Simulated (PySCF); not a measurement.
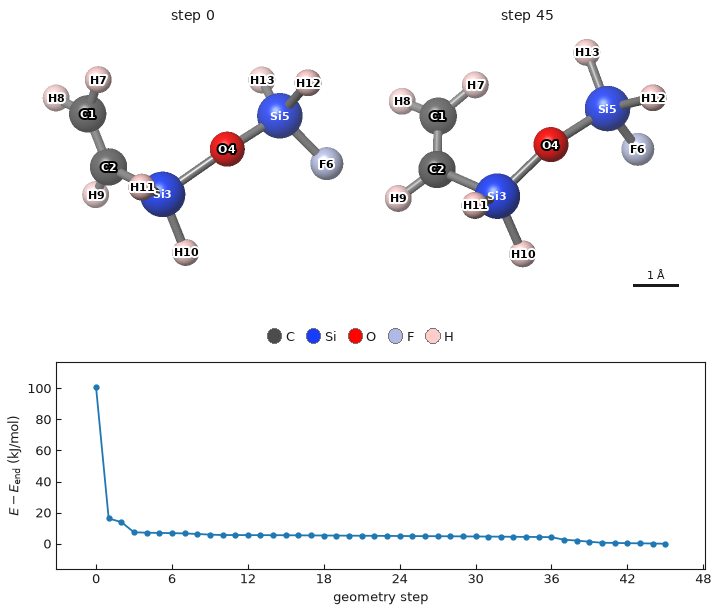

First and last geometry of a relaxation of C₂H₇FOSi₂, with the history of the run. Style: ball-and-stick. Shown at a tilt.

The start comes from GFN2-xTB. Its atoms were then displaced at random by about 0.03 Å.

Theory: PySCF, PBE0-D3(BJ)/def2-SVP geometry optimisation, gas phase. 

Question: Read the history and describe the run.

Answer: The relaxation stopped without meeting its thresholds, so the last structure isn't shown to be converged. H7 moves most after the best rigid fit: 1.38 Å. Largest moves by element: H 1.38 Å, F 0.82 Å, C 0.57 Å, O 0.31 Å, Si 0.24 Å. Some distances before and after: O4–Si5 1.508 → 1.634 Å, Si3–O4 1.767 → 1.665 Å, C2–H9 1.025 → 1.098 Å, Si3–H10 1.431 → 1.493 Å. Bond angles that change, for instance: C2–C1–H7 129.0° → 121.9°, O4–Si3–H11 100.3° → 107.5°, O4–Si3–H10 103.1° → 109.9°. Among other motions, groups turn about C2–Si3 by about 60°, O4–Si5 by about 45°, Si3–O4 by about 25°. The energy falls by 100.9 kJ/mol in 45 geometry steps.

The PBE0-D3(BJ)/def2-SVP geometry optimisation behind this (13 atoms in its input) lasted 3.7 min of wall time on one thread of Arm Neoverse V2, with a peak memory of 0.51 GiB. The host was shared with other jobs.
